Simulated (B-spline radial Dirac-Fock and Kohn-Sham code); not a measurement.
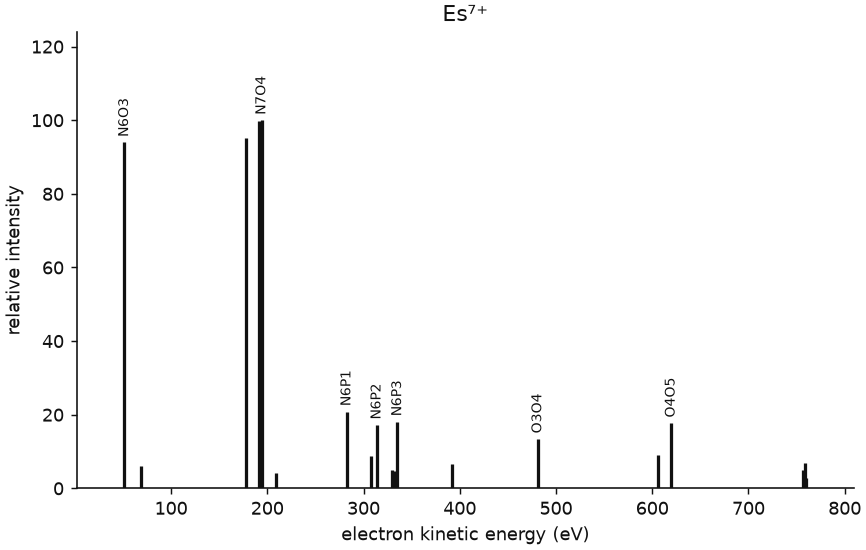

Auger and Coster–Kronig groups that fill an N4 (4d3/2) hole, as sticks. Kinetic energies count from the vacuum level; very weak lines are left out. It refers to Es⁷⁺ ([Rn] 5f6). The calculation used independent-particle Coulomb rates on relativistic LDA orbitals, configuration-average energies from Dirac–Fock (a B-spline radial atomic code). Widths ruled by Coster–Kronig decay come out up to twice the measured ones in this model.

Question: Which group is strongest?

Answer: N4-N7O4 at 194.1 eV, 18 % of the non-radiative width.
